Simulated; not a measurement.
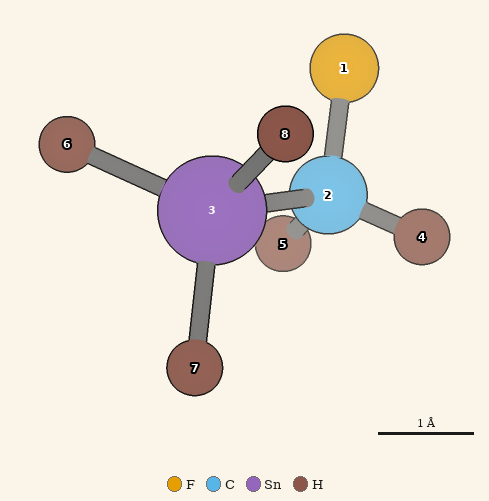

The starting structure (ball-and-stick view, seen at a tilt; atoms are numbered from 1 in the order of the input). Sticks mark near contacts. Bond lengths as drawn: C–F 1.39 Å, C–H 1.09 Å, C–Sn 2.17 Å and H–Sn 1.70 to 1.71 Å.

# CH₅FSn: molecular dynamics

The run: molecular dynamics of CH₅FSn. Method and program: RKS r2SCAN, rpa/def2-SVP.

The geometry comes from this level: PBE0-D4/def2-TZVP.

## Input file
```yaml
crystal:
  periodic: [false, false, false]
  atoms:
    - {symbol: F, position_ang: [-1.117657, 1.412358, -0.968606]}
    - {symbol: C, position_ang: [-0.521086, 0.161413, -0.998656]}
    - {symbol: Sn, position_ang: [0.511873, -0.215396, 0.871002]}
    - {symbol: H, position_ang: [0.178917, 0.133509, -1.837521]}
    - {symbol: H, position_ang: [-1.299224, -0.587542, -1.166144]}
    - {symbol: H, position_ang: [-0.608231, -0.164784, 2.155033]}
    - {symbol: H, position_ang: [1.229651, -1.764447, 0.790891]}
    - {symbol: H, position_ang: [1.717959, 0.967689, 1.098201]}
basis:
  gaussian: {orbitals: def2-SVP}
hamiltonian: {xc: {name: r2SCAN}}
correlation: {method: rpa}
md: {timestep: 2 fs, n_steps: 20, ensemble: nvt_nose_hoover, temperature: 300, initial_velocities: maxwell_boltzmann, seed: 460}
```

Run as:
```bash
dft run in.yaml --threads 2 --pin off --events-out ev --progress --plain --max-ram 4352MiB
```

## The program's output
```
Error: forces are implemented only for Hartree–Fock and Kohn–Sham states of molecules, for MP2, coupled cluster and FCI on these and for active spaces without a correction or with SC-NEVPT2: ask for no forces
```

## What the run reported

```csv
quantity,value
outcome,refused by the program
hardware,"2 threads of Intel Xeon, 15 GiB of memory available, shared host"
```

The program refused the input: “forces are implemented only for Hartree–Fock and Kohn–Sham states of molecules, for MP2, coupled cluster and FCI on these and for active spaces without a correction or with SC-NEVPT2: ask for no forces”

Cost: the run behind this (8 atoms in its input) lasted 0.05 s of wall time on 2 threads of Intel Xeon Platinum 8488C. The machine was shared, so the time is rough. The program was a development build.
